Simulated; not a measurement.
# Te2As (built on the sites of a database entry of BiO2): following an unstable mode, part 2 of 3

Wanted: the energy along a soft mode of Te2As (built on the sites of a database entry of BiO2) and the structure at the end.

DFT LDA, scalar-relativistic, plane waves, PAW.

So far, highest frequency on the path or at a solved wavevector (cm⁻¹): step 2 (response at finite wavevector) 108. Also lowest frequency on the path (cm⁻¹): step 2 -72.5.

The structure was built from a prototype and need not be the compound's stable phase.

## Step 6: Relaxing from the distorted cell

Starting from the lowest point found, all atoms and the cell are let go, so that strain and other modes of the same symmetry can join in.

Input file input.yaml:

```yaml
crystal:
  lattice:
    - [0.0, -3.4682328996, -3.4682328996]
    - [0.0, 3.4682328996, -3.4682328996]
    - [6.9364657992, 0.0, 0.0]
  atoms:
    - { symbol: As, position: [0.5864993813, 0.5864993813, 0.5] }
    - { symbol: As, position: [-0.0864993813, -0.0864993813, 0.0] }
    - { symbol: Te, position: [0.0147349798, 0.4852650202, 0.25] }
    - { symbol: Te, position: [0.4852650202, 0.0147349798, 0.75] }
    - { symbol: Te, position: [0.0147349798, 0.4852650202, 0.75] }
    - { symbol: Te, position: [0.4852650202, 0.0147349798, 0.25] }
kpoints:
  mp_grid: { grid: [6, 6, 4] }
hamiltonian:
  xc: lda
scf:
  occupations: { method: methfessel_paxton, width: 0.15 }
output:
  forces: true
  stress: true
  eigenvalues: true
relax:
  adjacent_minimum: "off"
  f_tol: 0.002
  max_steps: 120
  cell: { stress_tol: 0.03 }
```

Run with:

```
dft run input.yaml --threads 8 --pin off --max-ram 14336MiB --backend cpu --events-out ev --progress --plain --runs-dir out
```

Numbers of over 12 decimals in the logs are rounded to 6 here.

Log:

```text
[...]
Crystal: 6 atoms, lattice volume = 166.872 Å³
Basis set: ecut = 420 eV, 3299 PW (Γ)
Bands: 57, of which v1, the nominal top of the filled ones, is band 47 counted from 1 (46 counted from 0)
Symmetry: 8 space group operations
[...]
k-points: 39 of 144
[...]
SCF iter   1: F=—  HF=-36854.331214 eV  |F-HF|=—  |Δ(HF+E_count)|=         —  Δρ=4.88e-3  dr2=2.81e-2  ethr=1.77e-3  ⟨swp⟩=8.1  Hψ=9041  notcnv=0
[...]
SCF iter   7: F=-36854.316592 eV  HF=-36854.316592 eV  |F-HF|=4.58e-10  |Δ(HF+E_count)|=   2.87e-8  S|Δr|=    0.00e0  Δρ=7.09e-7  dr2=8.46e-10  ethr=7.03e-11  ⟨swp⟩=2.3  Hψ=7382  notcnv=0
SCF 1 converged in 7 iterations: F = -36854.316592 eV  dr2 = 8.46e-10
[...]
relax step   1: F+E_penalty+E_count = -36854.31659168 eV  Δ(F+E_penalty+E_count) = +0.000e0 eV  max|allowed force component| = 1.429e-1 eV/Å  Δτ_max = 0.0000 Å  P = +1.764 GPa  Ω = 166.872 Å³  (7 SCF iters, dr2 threshold 1.00e-7 eV, accepted)
Crystal: 6 atoms, lattice volume = 174.271 Å³
Basis set: ecut = 420 eV, 3433 PW (Γ)
[...]
iter 1 solved again at ethr=1.19e-5 eV; its pass at ethr=3.10e-3 eV (dr2=1.12e-2 eV) is discarded
[...]
SCF iter   5: F=-36854.400334 eV  HF=-36854.400334 eV  |F-HF|=1.64e-7  |Δ(HF+E_count)|=   9.55e-7  S|Δr|=    0.00e0  Δρ=1.07e-5  dr2=1.87e-7  ethr=6.38e-10  ⟨swp⟩=8.4  Hψ=10520  notcnv=0
SCF 2 converged in 5 iterations: F = -36854.400334 eV  dr2 = 1.87e-7
relax step   2: F+E_penalty+E_count = -36854.40033410 eV  Δ(F+E_penalty+E_count) = -8.374e-2 eV  max|allowed force component| = 2.115e-1 eV/Å  Δτ_max = 0.0525 Å  P = -1.220 GPa  Ω = 174.271 Å³  energy of the carried Pulay correction = -1.813e-3 eV  (5 SCF iters, dr2 threshold 6.00e-7 eV, accepted)
Crystal: 6 atoms, lattice volume = 173.104 Å³
Basis set: ecut = 420 eV, 3417 PW (Γ)
[...]
SCF iter   5: F=-36854.498776 eV  HF=-36854.498776 eV  |F-HF|=9.36e-8  |Δ(HF+E_count)|=   1.37e-6  S|Δr|=    0.00e0  Δρ=1.02e-5  dr2=1.97e-7  ethr=6.38e-10  ⟨swp⟩=8.2  Hψ=11140  notcnv=0
SCF 3 converged in 5 iterations: F = -36854.498776 eV  dr2 = 1.97e-7
relax step   3: F+E_penalty+E_count = -36854.49877571 eV  Δ(F+E_penalty+E_count) = -9.844e-2 eV  max|allowed force component| = 2.197e-1 eV/Å  Δτ_max = 0.0391 Å  P = -0.855 GPa  Ω = 173.104 Å³  energy of the carried Pulay correction = -1.532e-3 eV  (5 SCF iters, dr2 threshold 6.00e-7 eV, accepted)
[... from here on, the SCF cycles and remarks between the steps are left out ...]
relax step   4: F+E_penalty+E_count = -36854.59643645 eV  Δ(F+E_penalty+E_count) = -9.766e-2 eV  max|allowed force component| = 2.731e-1 eV/Å  Δτ_max = 0.0586 Å  P = -0.735 GPa  Ω = 173.451 Å³  energy of the carried Pulay correction = -1.616e-3 eV  (5 SCF iters, dr2 threshold 6.00e-7 eV, accepted)
relax step   5: F+E_penalty+E_count = -36854.73103392 eV  Δ(F+E_penalty+E_count) = -1.346e-1 eV  max|allowed force component| = 2.788e-1 eV/Å  Δτ_max = 0.1595 Å  P = +0.234 GPa  Ω = 172.520 Å³  energy of the carried Pulay correction = -1.391e-3 eV  (6 SCF iters, dr2 threshold 6.00e-7 eV, accepted)
relax step   6: F+E_penalty+E_count = -36854.79776592 eV  Δ(F+E_penalty+E_count) = -6.673e-2 eV  max|allowed force component| = 1.628e-1 eV/Å  Δτ_max = 0.2000 Å  P = -0.378 GPa  Ω = 173.046 Å³  energy of the carried Pulay correction = -1.518e-3 eV  (6 SCF iters, dr2 threshold 6.00e-7 eV, accepted)
relax step   7: F+E_penalty+E_count = -36854.72659582 eV  Δ(F+E_penalty+E_count) = +7.117e-2 eV  max|allowed force component| = 3.384e-1 eV/Å  Δτ_max = 0.1952 Å  P = +0.396 GPa  Ω = 172.809 Å³  energy of the carried Pulay correction = -1.461e-3 eV  (6 SCF iters, dr2 threshold 6.00e-7 eV, rejected (line search))
relax step   8: F+E_penalty+E_count = -36854.80644996 eV  Δ(F+E_penalty+E_count) = -8.684e-3 eV  max|allowed force component| = 2.178e-1 eV/Å  Δτ_max = 0.0389 Å  P = +0.471 GPa  Ω = 173.585 Å³  energy of the carried Pulay correction = -1.648e-3 eV  (9 SCF iters, accepted)
relax step   9: F+E_penalty+E_count = -36854.82350040 eV  Δ(F+E_penalty+E_count) = -1.705e-2 eV  max|allowed force component| = 1.301e-1 eV/Å  Δτ_max = 0.0779 Å  P = -0.067 GPa  Ω = 173.770 Å³  energy of the carried Pulay correction = -1.692e-3 eV  (5 SCF iters, dr2 threshold 6.00e-7 eV, accepted)
relax step  10: F+E_penalty+E_count = -36854.83117707 eV  Δ(F+E_penalty+E_count) = -7.677e-3 eV  max|allowed force component| = 1.381e-2 eV/Å  Δτ_max = 0.0639 Å  P = +0.082 GPa  Ω = 173.575 Å³  energy of the carried Pulay correction = -1.645e-3 eV  (5 SCF iters, dr2 threshold 6.00e-7 eV, accepted)
relax step  11: F+E_penalty+E_count = -36854.83168752 eV  Δ(F+E_penalty+E_count) = -5.104e-4 eV  max|allowed force component| = 1.224e-2 eV/Å  Δτ_max = 0.0059 Å  P = +0.054 GPa  Ω = 173.673 Å³  energy of the carried Pulay correction = -1.669e-3 eV  (4 SCF iters, dr2 threshold 1.93e-7 eV, accepted)
relax step  12: F+E_penalty+E_count = -36854.83170731 eV  Δ(F+E_penalty+E_count) = -1.979e-5 eV  max|allowed force component| = 1.350e-3 eV/Å  Δτ_max = 0.0011 Å  P = -0.010 GPa  Ω = 173.791 Å³  energy of the carried Pulay correction = -1.698e-3 eV  (4 SCF iters, dr2 threshold 2.37e-8 eV, accepted)
relax step  13: F+E_penalty+E_count = -36854.83595679 eV  Δ(F+E_penalty+E_count) = -4.249e-3 eV  max|allowed force component| = 1.338e-3 eV/Å  Δτ_max = 0.0000 Å  P = +0.015 GPa  Ω = 173.791 Å³  stress off target by 4.72e-2 GPa  SCF on the basis re-selected at this cell (its energy is not comparable with the rows above)  (7 SCF iters)
relax step  14: F+E_penalty+E_count = -36854.83595635 eV  Δ(F+E_penalty+E_count) = +4.403e-7 eV  max|allowed force component| = 6.571e-4 eV/Å  Δτ_max = 0.0015 Å  P = +0.001 GPa  Ω = 173.928 Å³  energy of the carried Pulay correction = -3.128e-5 eV  (4 SCF iters, dr2 threshold 5.56e-9 eV, accepted)
[...]
SCF iter   1: F=—  HF=-36854.835935 eV  |F-HF|=—  |Δ(HF+E_count)|=         —  Δρ=2.36e-6  dr2=4.30e-9  ethr=2.56e-7  ⟨swp⟩=3.2  Hψ=14208  notcnv=0
eigensolver tolerance schedule: the retry pair's looser diagonalisation over-reported the residual by 55903.97 of it (diagonalisation noise at an unbounded share of the residual, at the tolerance the schedule requests for it); recorded, not acted on — ethr = c·dr2/N_el stays at c = 1.0e-1
SCF iter   2: F=—  HF=-36854.835982 eV  |F-HF|=—  |Δ(HF+E_count)|=   4.73e-5  S|Δr|=    0.00e0  Δρ=1.59e-6  dr2=7.46e-9  ethr=4.58e-12  ⟨swp⟩=4.1  Hψ=6149  notcnv=0
[...]
SCF iter   5: F=-36854.835982 eV  HF=-36854.835982 eV  |F-HF|=0.00e0  |Δ(HF+E_count)|=  2.91e-11  S|Δr|=    0.00e0  Δρ=3.28e-8  dr2=3.23e-12  ethr=1.00e-12  ⟨swp⟩=8.8  Hψ=10751  notcnv=0
SCF 15 converged in 5 iterations: F = -36854.835982 eV  dr2 = 3.23e-12
relax step  15: F+E_penalty+E_count = -36854.83598219 eV  Δ(F+E_penalty+E_count) = -2.584e-5 eV  max|allowed force component| = 6.576e-4 eV/Å  Δτ_max = 0.0000 Å  P = +0.001 GPa  Ω = 173.928 Å³  stress off target by 5.24e-3 GPa  SCF on the basis re-selected at this cell (its energy is not comparable with the rows above)  (5 SCF iters)
[...]
SCF converged after 5 iterations
[...]
Free energy (F): -36854.835982 eV
[...]
Internal energy: -36854.841527 eV  (E = F + TS)
E sigma→0 (E₀):  -36854.837368 eV
Entropy (-TS):   0.005545 eV (0.924 meV/atom)
Fermi energy:    9.290015 eV
Step filling:    the computed levels leave a gap of 0.0815 eV = 0.5 smearing widths at the electron count; against every level under it full and every level over it empty, smearing changes F+E_penalty+E_count by +2.975 meV and its σ→0 estimate by +1.589 meV
[...]
--- Forces (eV/Å), atoms counted from 1 ---
  atom   1  As    -0.00000000    -0.00000000    -0.00047542
  atom   2  As     0.00000000     0.00000000     0.00047542
  atom   3  Te     0.00000000    -0.00065755    -0.00000000
  atom   4  Te     0.00000000     0.00065755    -0.00000000
  atom   5  Te    -0.00000000    -0.00065755     0.00000000
  atom   6  Te    -0.00000000     0.00065755     0.00000000
  max |Σ_I F_I| component: 5.42e-20 eV/Å
--- Stress (GPa, compression-positive) ---
       -0.001046       0.000000       0.000000
        0.000000      -0.000783      -0.000000
        0.000000      -0.000000       0.005239
  P = ⅓ Tr σ = 0.0011 GPa (0.011 kbar)
--- Band table (eV; the first three rows and the last of 39) ---
  k-point 0: bands = [... 43 lower, 6.5674, 7.5579, 7.9923, 9.6657, 10.0658, 10.7708, 10.8470, 11.0038, ... 6 higher]
  k-point 1: bands = [... 43 lower, 7.1417, 7.8210, 7.9337, 9.1002, 9.4904, 10.4272, 10.5401, 11.4821, ... 6 higher]
  k-point 2: bands = [... 43 lower, 7.2063, 7.9549, 7.9549, 8.9538, 8.9538, 10.0568, 10.0568, 11.9345, ... 6 higher]
  k-point 38: bands = [... 43 lower, 7.7236, 9.0048, 9.0048, 9.6561, 9.6561, 11.1531, 11.1531, 12.5683, ... 6 higher]
--- Relaxed structure (13 steps of the walk, 12 accepted, 2 SCFs on fresh bases) ---
  F+E_penalty+E_count = -36854.83598219 eV   max|allowed force component| = 6.576e-4 eV/Å   (the final SCF, on the basis selected at the relaxed cell)
  cell:  # Å, volume = 173.9275 Å³
    - [0.0, -3.841725, -3.010668]
    - [0.0, 3.841725, -3.010668]
    - [7.518811, 0.0, 0.0]
  atoms:
    - { symbol: As, position: [0.664898, 0.664898, 0.500000] }
    - { symbol: As, position: [-0.164898, -0.164898, 0] }
    - { symbol: Te, position: [0.010878, 0.489122, 0.250000] }
    - { symbol: Te, position: [0.489122, 0.010878, 0.750000] }
    - { symbol: Te, position: [0.010878, 0.489122, 0.750000] }
    - { symbol: Te, position: [0.489122, 0.010878, 0.250000] }
```

Elapsed: 50 s, on 8 threads of Arm Neoverse V1, shared host; peak memory 0.83 GiB; 6.4 min of CPU time.

The steps of the relaxation:

| step | energy less that of the first step (eV) | largest force component (eV/Å) | pressure (GPa) | volume (Å³) |
| --- | --- | --- | --- | --- |
| 1 | 0.0000 | 0.1429 | 1.76 | 166.87 |
| 2 | -0.0837 | 0.2115 | -1.22 | 174.27 |
| 3 | -0.1822 | 0.2197 | -0.86 | 173.10 |
| 4 | -0.2798 | 0.2731 | -0.74 | 173.45 |
| 5 | -0.4144 | 0.2788 | 0.23 | 172.52 |
| 6 | -0.4812 | 0.1628 | -0.38 | 173.05 |
| 7 | -0.4100 | 0.3384 | 0.40 | 172.81 |
| 8 | -0.4899 | 0.2178 | 0.47 | 173.59 |
| 9 | -0.5069 | 0.1301 | -0.07 | 173.77 |
| 10 | -0.5146 | 0.0138 | 0.08 | 173.58 |
| 11 | -0.5151 | 0.0122 | 0.05 | 173.67 |
| 12 | -0.5151 | 0.0014 | -0.01 | 173.79 |
| 13* | -0.5194 | 0.0013 | 0.01 | 173.79 |
| 14 | -0.5194 | 0.0007 | 0.00 | 173.93 |
| 15* | -0.5194 | 0.0007 | 0.00 | 173.93 |

Relaxation steps marked * repeat the geometry before them on a plane-wave basis chosen anew for their cell, so energy and pressure can jump there. Relaxation step 7 was tried and not accepted.

Forces are held to the 8 operations that the run works with; a distortion that breaks them can't arise in this run.

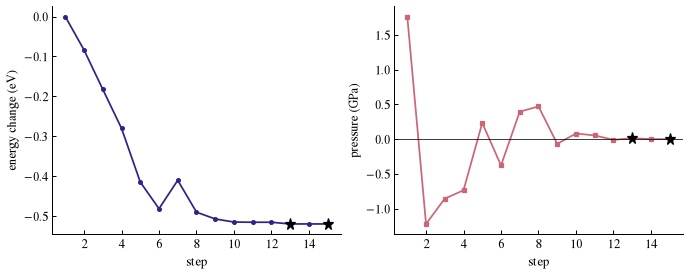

Energy and pressure along the relaxation. Stars mark steps on a basis chosen anew.

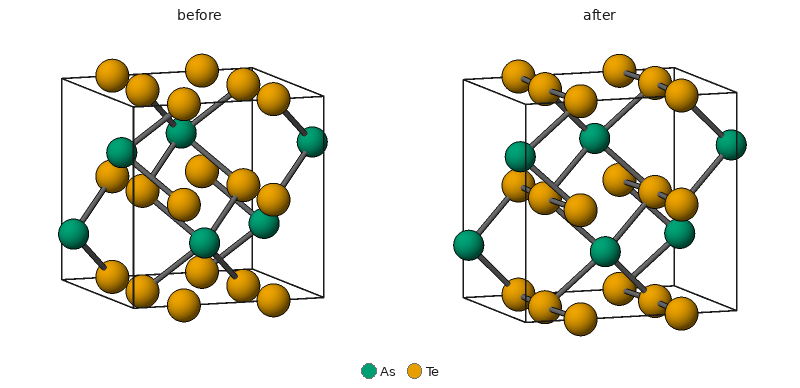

The structure before and after the relaxation, drawn at the same scale. Bonds to atoms that aren't drawn are left out.

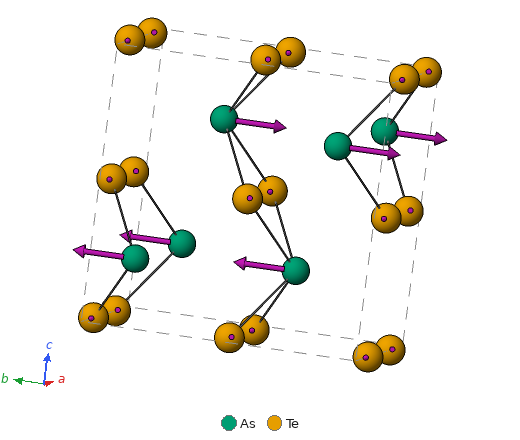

Displacements in the relaxation, exaggerated, measured against the changing cell; the longest in the cell stands for 0.47 Å. Bonds to atoms that aren't drawn are left out. Some periodic images of atoms are drawn too.

| cell as run | before | after | change |
| --- | --- | --- | --- |
| a (Å) | 4.905 | 4.881 | -0.5 % |
| b (Å) | 4.905 | 4.881 | -0.5 % |
| c (Å) | 6.936 | 7.519 | +8.4 % |
| γ (°) | 90.00 | 103.83 | +15.4 % |
| volume (Å³/atom) | 27.81 | 28.99 | +4.2 % |

The atoms that moved most (Å, as changes of fractional coordinates times the final cell):

| atom | dx | dy | dz | length |
| --- | --- | --- | --- | --- |
| As1 | 0.000 | 0.000 | -0.472 | 0.472 |
| As2 | 0.000 | 0.000 | 0.472 | 0.472 |
| Te3 | 0.000 | 0.030 | 0.000 | 0.030 |
| Te6 | 0.000 | -0.030 | 0.000 | 0.030 |
| Te5 | 0.000 | 0.030 | 0.000 | 0.030 |
| Te4 | 0.000 | -0.030 | 0.000 | 0.030 |

This step gave:

* pressure: 0.001136 GPa
* volume per atom: 28.99 Å³

The distorted start has space group Cmcm; the relaxation ends in Cmcm.

## Step 7: The new phase in its own primitive cell

The relaxed structure is symmetrised, reduced to its primitive cell and relaxed tightly, as its phonons need.

input.yaml, the sections that differ from step 6:

```yaml
crystal:
  lattice:
    - [3.8417247198, -3.0106679785, 0.0]
    - [3.8417247198, 3.0106679785, 0.0]
    - [0.0, 0.0, 7.5188111586]
  atoms:
    - { symbol: As, position: [0.0851016513, 0.9148983487, 0.25] }
    - { symbol: As, position: [0.9148983487, 0.0851016513, 0.75] }
    - { symbol: Te, position: [0.2608775752, 0.2608775752, 0.0] }
    - { symbol: Te, position: [0.7391224248, 0.7391224248, 0.5] }
    - { symbol: Te, position: [0.2608775752, 0.2608775752, 0.5] }
    - { symbol: Te, position: [0.7391224248, 0.7391224248, 0.0] }
relax:
  adjacent_minimum: "off"
  f_tol: 0.001
  max_steps: 60
  cell: { stress_tol: 0.01 }
# kpoints, hamiltonian, scf, output: as in step 6
```

Log:

```text
[...]
Crystal: 6 atoms, lattice volume = 173.928 Å³
Basis set: ecut = 420 eV, 3359 PW (Γ)
Bands: 57, of which v1, the nominal top of the filled ones, is band 47 counted from 1 (46 counted from 0)
Symmetry: 8 space group operations
[...]
k-points: 39 of 144
[...]
- [3.8417247198, 3.0106679785, 0.0]
    - [0.0, 0.0, 7.5188111586]
  atoms:
    - { symbol: As, position: [0.085102, 0.9148983487, 0.250000] }
    - { symbol: As, position: [0.9148983487, 0.085102, 0.750000] }
    - { symbol: Te, position: [0.2608775752, 0.2608775752, 0.0] }
    - { symbol: Te, position: [0.7391224248, 0.7391224248, 0.500000] }
    - { symbol: Te, position: [0.2608775752, 0.2608775752, 0.500000] }
    - { symbol: Te, position: [0.7391224248, 0.7391224248, 0.0] }
[key lines of the parts left out:]
SCF converged after 6 iterations
Free energy (F): -36854.835982 eV
Fermi energy:    9.290015 eV
P = ⅓ Tr σ = 0.0011 GPa (0.011 kbar)
```

Run time: 6.5 s. Hardware: 8 threads; peak memory 0.82 GiB; 48 s of CPU time.

Little changed from the start: no atom moved by 0.005 Å and no cell edge by 0.1 %.

This step gave:

```yaml
pressure: 0.001134 GPa
```

The largest force component left is 0.66 meV/Å and the pressure is 0.001 GPa, within the tolerances set. The cell now holds 28.99 Å³/atom.

(Part 2 of 3 ends here.)

[Logs are printed without paths, hosts, clocks, repeated set-up lines and the standing remarks that a program may print on its own settings, such as how far it seeks lower states.]

[Hosts, paths, dates, database ids (printed as entryN), source tags and the programs' standing remarks are cut or masked in the printed files.]
